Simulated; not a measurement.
# Au(100) / 1 layer MgO / Au(100): current against voltage, part 2 of 2

How much leaks through the barrier in Au(100) / 1 layer MgO / Au(100)?

unnamed code; plane-wave DFT, PBE+D3(BJ), PAW files; relaxation of a short slab with its lowest layers held; PAW set soft_1 (the session's first sound run).

So far. Step 2 (Relaxing the junction's middle): The largest force component on a free atom ends at 0.011 eV/Å, under the tolerance of 0.03, after 5 steps.

## Step 3: Under bias

This step: plane-wave DFT, PBE, PAW files; density and current solved under bias between two reservoirs (Landauer), middle relaxed in a short slab, bulk layers laid on; PAW set soft_1.

System of this step: Au(100) / 1 layer MgO / Au(100). The cell holds 27 atoms: 25 Au, 1 O and 1 Mg. Cell: a = 2.884 Å, b = 2.884 Å, c = 66.134 Å, α = 90.0°, β = 90.0°, γ = 90.0°. It derives from MgO and Au. Regions: left lead, 13 atoms (13 Au); barrier, 2 atoms (1 O and 1 Mg); right lead, 12 atoms (12 Au). Vacuum lies along c.

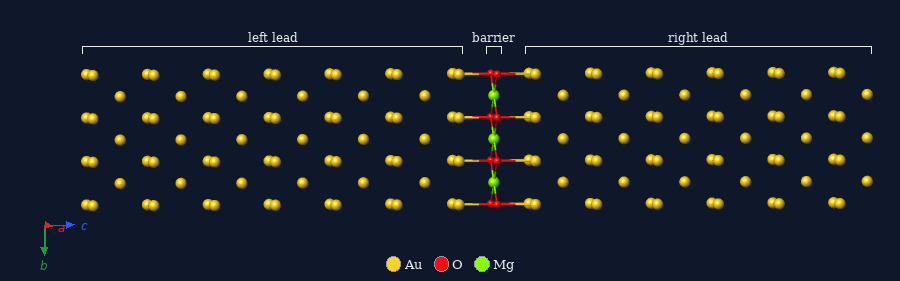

The cell of this step (gold yellow, oxygen red, magnesium green). 1×3×1 cells are drawn. Some periodic images of atoms are drawn too.

The input, input.yaml:

```yaml
crystal:
  lattice:
    - [2.8837582304, 0.0, 0.0]
    - [0.0, 2.8837582304, 0.0]
    - [0.0, 0.0, 66.1343673536]
  atoms:
    - { symbol: Au, position: [0.0, 0.0, 0.1058451193] }
    - { symbol: Au, position: [0.5, 0.5, 0.1366781805] }
    - { symbol: Au, position: [0.0, 0.0, 0.1675112418] }
    - { symbol: Au, position: [0.5, 0.5, 0.198344303] }
    - { symbol: Au, position: [0.0, 0.0, 0.2291773643] }
    - { symbol: Au, position: [0.5, 0.5, 0.2600104256] }
    - { symbol: Au, position: [0.0, 0.0, 0.2908434868] }
    - { symbol: Au, position: [0.5, 0.5, 0.3216765481] }
    - { symbol: Au, position: [0.0, 0.0, 0.3525096093] }
    - { symbol: Au, position: [0.5, 0.5, 0.3833426706] }
    - { symbol: Au, position: [0.0, 0.0, 0.4141757319] }
    - { symbol: Au, position: [0.5, 0.5, 0.4456172051] }
    - { symbol: Au, position: [0.0, 0.0, 0.4768800647] }
    - { symbol: O, position: [0.0, 0.0, 0.5156988733] }
    - { symbol: Mg, position: [0.5, 0.5, 0.5156401362] }
    - { symbol: Au, position: [0.0, 0.0, 0.5545494186] }
    - { symbol: Au, position: [0.5, 0.5, 0.5858242681] }
    - { symbol: Au, position: [0.0, 0.0, 0.6166573294] }
    - { symbol: Au, position: [0.5, 0.5, 0.6474903907] }
    - { symbol: Au, position: [0.0, 0.0, 0.6783234519] }
    - { symbol: Au, position: [0.5, 0.5, 0.7091565132] }
    - { symbol: Au, position: [0.0, 0.0, 0.7399895744] }
    - { symbol: Au, position: [0.5, 0.5, 0.7708226357] }
    - { symbol: Au, position: [0.0, 0.0, 0.801655697] }
    - { symbol: Au, position: [0.5, 0.5, 0.8324887582] }
    - { symbol: Au, position: [0.0, 0.0, 0.8633218195] }
    - { symbol: Au, position: [0.5, 0.5, 0.8941548807] }
kpoints:
  mp_grid: { grid: [7, 7, 1] }
hamiltonian:
  xc: pbe
  pseudopotentials: { kind: paw, paw: { folder: soft_1 } }
scf:
  occupations: { method: fermi_dirac, width: 0.1 }
  max_iter: 80
output:
  current_voltage:
    leads: [[4, 6], [21, 23]]
    bias: [0.25, 0.5, 1.0]
    kmesh: [18, 18]
    de: 0.036
    electrode_ends: [12, 15]
  write_potential: true
  write_density: true
  volumetric_format: npy
  elf: true
```

Launch:

```sh
$ dft run input.yaml --threads 4 --pin off --max-ram 15360MiB --backend cpu --events-out ev --progress --plain --runs-dir out
```

Numbers of over 12 decimals in the logs are rounded to 6 here.

The program printed:

```text
[...]
Crystal: 27 atoms, lattice volume = 549.977 Å³
Basis set: ecut = 420 eV, 10713 PW (Γ)
Bands: 295, of which v1, the nominal top of the filled ones, is band 246 counted from 1 (245 counted from 0)
Symmetry: 8 space group operations
[...]
k-points: 10 of 49
[...]
SCF iter   1: F=—  HF=-331281.831833 eV  |F-HF|=—  |Δ(HF+E_count)|=         —  Δρ=7.31e-2  dr2=6.31e1  ethr=3.10e-3  ⟨swp⟩=5.9  Hψ=10783  notcnv=0  defer=158
[...]
SCF iter  11: F=-331272.142388 eV  HF=-331272.142388 eV  |F-HF|=1.43e-8  |Δ(HF+E_count)|=  4.66e-10  Δρ=1.42e-6  dr2=1.87e-8  ethr=2.04e-11  ⟨swp⟩=14.3  Hψ=13620  notcnv=0
SCF 1 converged in 11 iterations: F = -331272.142388 eV  dr2 = 1.87e-8
[...]
bias +0 V, iteration  1: dr2 1.24e-1 eV, mean Fermi level 15.2863 eV
bias +0 V, iteration  2: dr2 1.09e-2 eV, mean Fermi level 15.2829 eV
bias +0 V, iteration  3: dr2 3.45e-4 eV, mean Fermi level 15.2859 eV
bias +0 V, iteration  4: dr2 4.65e-5 eV, mean Fermi level 15.2867 eV
bias +0 V, iteration  5: dr2 5.74e-6 eV, mean Fermi level 15.2870 eV
bias +0 V, iteration  6: dr2 1.44e-7 eV, mean Fermi level 15.2870 eV
bias +0 V, iteration  7: dr2 1.34e-8 eV, mean Fermi level 15.2870 eV
bias +0.25 V, iteration  1: dr2 6.80e0 eV, mean Fermi level 15.2894 eV
bias +0.25 V, iteration  2: dr2 1.17e0 eV, mean Fermi level 15.2866 eV
bias +0.25 V, iteration  3: dr2 7.58e-3 eV, mean Fermi level 15.2857 eV
bias +0.25 V, iteration  4: dr2 5.88e-5 eV, mean Fermi level 15.2857 eV
bias +0.25 V, iteration  5: dr2 2.32e-5 eV, mean Fermi level 15.2858 eV
bias +0.25 V, iteration  6: dr2 1.25e-6 eV, mean Fermi level 15.2858 eV
bias +0.25 V, iteration  7: dr2 1.30e-7 eV, mean Fermi level 15.2858 eV
bias +0.25 V, iteration  8: dr2 8.91e-9 eV, mean Fermi level 15.2858 eV
bias +0.5 V, iteration  1: dr2 5.19e-5 eV, mean Fermi level 15.2856 eV
bias +0.5 V, iteration  2: dr2 1.20e-5 eV, mean Fermi level 15.2854 eV
bias +0.5 V, iteration  3: dr2 2.74e-6 eV, mean Fermi level 15.2855 eV
bias +0.5 V, iteration  4: dr2 1.62e-7 eV, mean Fermi level 15.2855 eV
bias +0.5 V, iteration  5: dr2 3.07e-8 eV, mean Fermi level 15.2855 eV
bias +1 V, iteration  1: dr2 7.55e-3 eV, mean Fermi level 15.2842 eV
bias +1 V, iteration  2: dr2 1.72e-3 eV, mean Fermi level 15.2833 eV
bias +1 V, iteration  3: dr2 4.35e-5 eV, mean Fermi level 15.2824 eV
bias +1 V, iteration  4: dr2 5.67e-5 eV, mean Fermi level 15.2832 eV
bias +1 V, iteration  5: dr2 2.69e-7 eV, mean Fermi level 15.2826 eV
bias +1 V, iteration  6: dr2 6.24e-8 eV, mean Fermi level 15.2826 eV
transmission: 243 of 2365 steps passed
transmission: 473 of 2365 steps passed
[...]
transmission: 2365 of 2365 steps passed
[...]
SCF converged after 11 iterations
Free energy (F): -331272.142388 eV
[...]
Internal energy: -331271.948207 eV  (E = F + TS)
E sigma→0 (E₀):  -331272.045298 eV
Entropy (-TS):   -0.194181 eV (-7.192 meV/atom)
Fermi energy:    15.269810 eV
[...]
--- Band table (eV; the first three rows and the last of 10) ---
  k-point 0: bands = [... 242 lower, 13.5182, 13.5182, 13.5240, 13.5299, 13.5493, 13.5493, 13.6333, 13.6333, ... 45 higher]
  k-point 1: bands = [... 242 lower, 13.4595, 13.4741, 13.4998, 13.5174, 13.5907, 13.6168, 13.6233, 13.9234, ... 45 higher]
  k-point 2: bands = [... 242 lower, 13.3999, 13.5135, 13.5197, 13.5272, 13.8952, 14.2867, 14.7720, 15.1877, ... 45 higher]
  k-point 9: bands = [... 242 lower, 17.3904, 17.6799, 17.8569, 17.9007, 17.9321, 18.2402, 18.4615, 18.5132, ... 45 higher]
--- Current–voltage curve ---
  leads      : [4, 6] from 7.00 to 27.39 and [21, 23] from 38.74 to 59.13 Å, reservoirs outside 19.98 and 46.16
  electrodes : end at 31.54 and 36.67 Å
  density    : 317 bands, filled at a thermal energy of 1.000e-1 eV; current at 300 K
  bias (V)   current (A)   every other point   every other energy   edges, levels   drop (V)   electrons moved   misfit (meV)   iterations
        +0      0.0000e0            0.0000e0             0.0000e0        0.0000e0     +0.000            0.00e0           68.4   7
     +0.25     7.1337e-6           7.0454e-6            7.1316e-6      1.2656e-11     +0.182           2.75e-3           71.0   8
      +0.5     1.4210e-5           1.4096e-5            1.4211e-5      2.8207e-11     +0.364           5.51e-3           74.9   5
        +1     2.8412e-5           2.8194e-5            2.8413e-5      1.1334e-10     +0.723           1.09e-2           86.3   6
  At 0 V the conductance is 2.8725e-5 S, 3.4541e14 S/m².
```

Wall time 14 min (4 threads of Arm Neoverse V1, shared host); peak memory 4.4 GiB.

This run has no spin polarisation although its electron count is odd.

Numbers from this step:

```yaml
free_energy: -331272.1424 eV
energy_at_zero_smearing: -331272.0453 eV
fermi_energy: 15.27 eV
conductance_at_0_v: 3.45e14 S/m²
conductance_at_0_v_per_cell: 0.3707 G₀
current_at_0p25_v: 7.13e-6 A
voltage_drop_at_0p25_v: 0.1821 V
current_at_0p5_v: 1.42e-5 A
voltage_drop_at_0p5_v: 0.3639 V
current_at_1_v: 2.84e-5 A
voltage_drop_at_1_v: 0.7226 V
cell_area: 8.316 Å²
i_v_at_the_lowest_positive_bias_per_cell: 0.3683 G₀
```

Cell area 8.316 Å². Current through one cell, I against bias:

```csv
bias (V),"current through one cell, I (μA)"
0.000,0
0.250,7.13
0.500,14.2
1.000,28.4
```

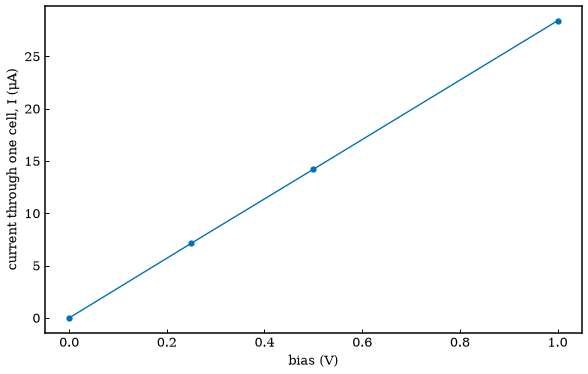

Current through one cell, I against bias.

Curves for up to five of the biases; the window between the two Fermi levels is ±V/2. Table of transmission per spin, zone mean by energy, zero at the mean Fermi level; read off at these points:

```csv
energy (eV),0 V,0.25 V,0.5 V,1 V
-0.65,-,-,-,0.420
-0.60,-,-,-,0.401
-0.40,-,-,0.384,0.383
-0.20,0.375,0.375,0.370,0.374
-0.11,0.372,0.371,0.371,0.368
-0.04,0.370,0.369,0.366,0.367
0.00,0.370,0.364,0.366,0.364
0.07,0.375,0.367,0.364,0.362
0.14,0.372,0.368,0.363,0.360
0.20,0.370,0.359,0.361,0.358
0.25,0.362,0.360,0.361,0.357
0.40,-,-,0.355,0.354
0.60,-,-,-,0.350
```

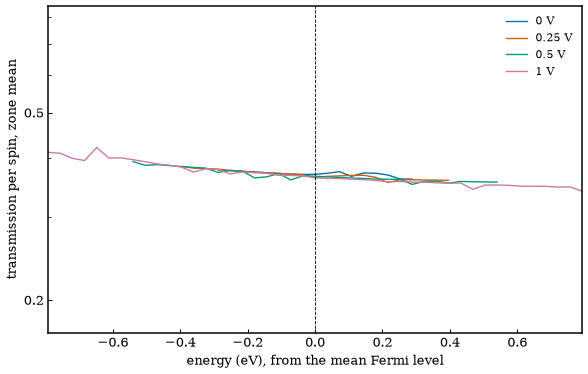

Transmission per spin, zone mean, plotted against energy.

Open channels of the leads at 0 V, zone mean against energy, zero at the Fermi level:

```csv
energy (eV),channels left,channels right
-0.288,0.892,0.880
-0.252,0.892,0.892
-0.216,0.892,0.904
-0.180,0.904,0.904
-0.144,0.917,0.917
-0.108,0.929,0.929
-0.072,0.929,0.929
-0.036,0.929,0.929
0.000,0.941,0.941
0.036,0.966,0.966
0.072,0.966,0.966
0.108,0.966,0.941
0.144,0.966,0.966
0.180,0.978,0.978
0.216,0.991,0.991
0.252,0.978,0.966
0.288,0.966,0.966
```

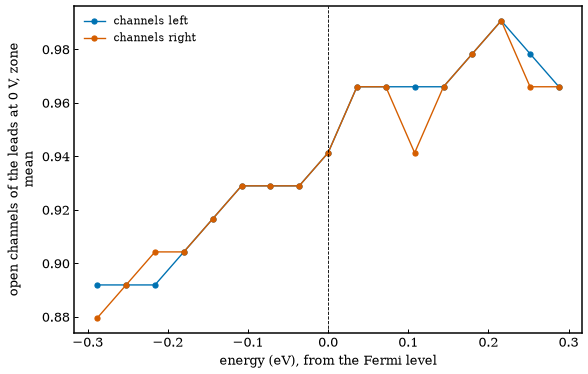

Open channels of the leads at 0 V, zone mean against energy.

Table of Hartree potential energy less that at 0 V, planar mean by z:

```csv
z (Å),0.25 V (eV),0.5 V (eV),1 V (eV)
5,0.103,0.205,0.419
10,0.112,0.224,0.451
15,0.0960,0.192,0.386
20,0.0867,0.173,0.341
25,0.0869,0.174,0.345
30,0.0817,0.163,0.316
35,-0.0278,-0.0546,-0.107
40,-0.0889,-0.177,-0.356
45,-0.0940,-0.187,-0.373
50,-0.0975,-0.195,-0.394
55,-0.117,-0.236,-0.473
60,-0.123,-0.245,-0.488
65,-0.0308,-0.0606,-0.112
```

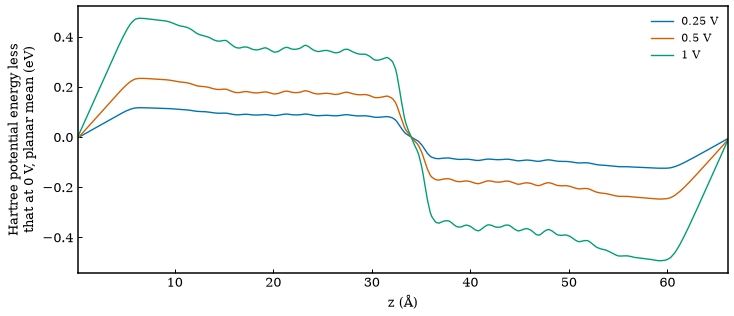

Hartree potential energy less that at 0 V, planar mean, plotted against z.

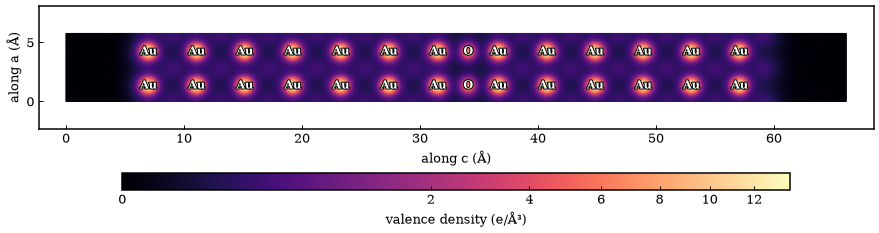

Valence density in the ca plane at fractional y = 0.000, with atoms of Au and O within 0.2 Å of it. It is the smooth field of the valence electrons, not physical close to the nuclei. The map starts off the cell's origin, so that atoms lie inside it. The colour scale is stretched toward low values.

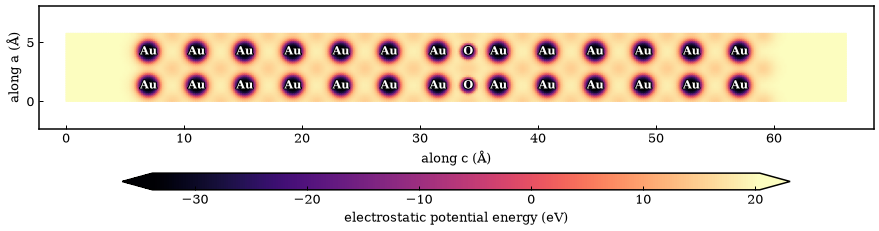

Electrostatic potential energy in the ca plane at fractional y = 0.000, with atoms of Au and O within 0.2 Å of it. With pseudopotentials it is smooth inside the atoms' cores, unlike the true potential. The map starts off the cell's origin, so that atoms lie inside it.

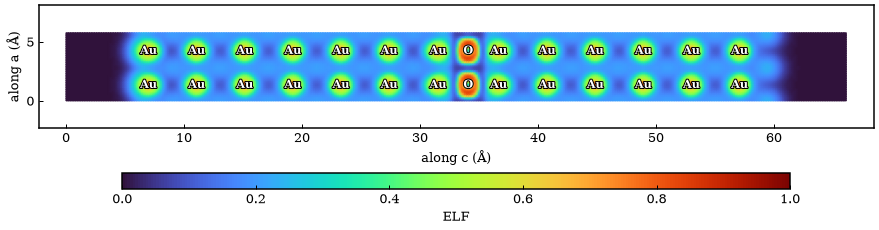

ELF in the ca plane at fractional y = 0.000, with atoms of Au and O within 0.2 Å of it. It is the smooth field of the valence electrons, not physical close to the nuclei. The map starts off the cell's origin, so that atoms lie inside it.

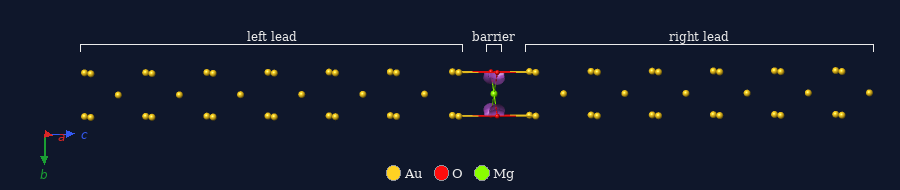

Surface of ELF = 0.79.

The biased cycles converged, and the potential of a lead differs from one period to the next by at most 86 meV, more than the few hundredths of an eV wanted.

By hand: at 1 V the transmission averages 0.366 per spin between −V/2 and V/2, so I ≈ G0 T V = 7.748×10⁻⁵ S × 0.366 × 1 V = 2.8e-5 A, against 2.8e-5 A from the program's sum.

## Step 4: Slope of the curve

This step: plane-wave DFT, PBE, PAW files; density and current solved under bias between two reservoirs (Landauer), differences of the sweep; PAW set soft_1.

dI/dV by differences against bias:

```csv
bias (V),dI/dV by differences (G0 a cell)
0.125,0.368
0.375,0.365
0.750,0.367
```

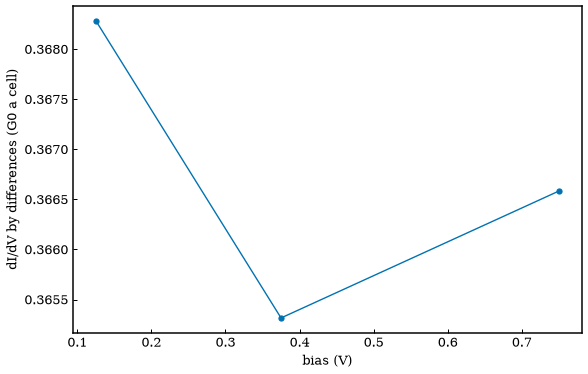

dI/dV by differences against bias.

## Step 5: What came out

* conductance at 0 V: 3.5e14 S/m²
* current density at 0.25 V: 8.58e13 A/m²
* current density at 0.5 V: 1.71e14 A/m²
* current density at 1 V: 3.42e14 A/m²
* voltage drop at 1 V: 0.723 V

**Reading.** The junction passes 3.4e14 A/m² at 1 V and has a conductance of 3.5e14 S/m² at 0 V. With 0.37 G0 per surface cell the junction lies between tunnelling and contact. 72.3 % of the bias falls between the cuts in the two leads at 1 V, the rest at the reservoirs. I/V changes by a factor of 1.00 from 0.25 to 1 V: the curve is close to ohmic. The leads' potential fails to repeat by up to 86 meV, more than the few hundredths of an eV wanted. On every other k-point the current differs by up to 1.2 % (at 0.25 V), a sign, though no proof, that the mesh serves. So thin a layer is no tunnel barrier yet. Spin-orbit coupling is left out, which matters for Au. The MgO is strained by -3.2 % in plane.

[Logs are printed without paths, hosts, clocks, repeated set-up lines and the standing remarks that a program may print on its own settings, such as how far it seeks lower states.]

[Hosts, paths, dates, database ids (printed as entryN), source tags and the programs' standing remarks are cut or masked in the printed files.]
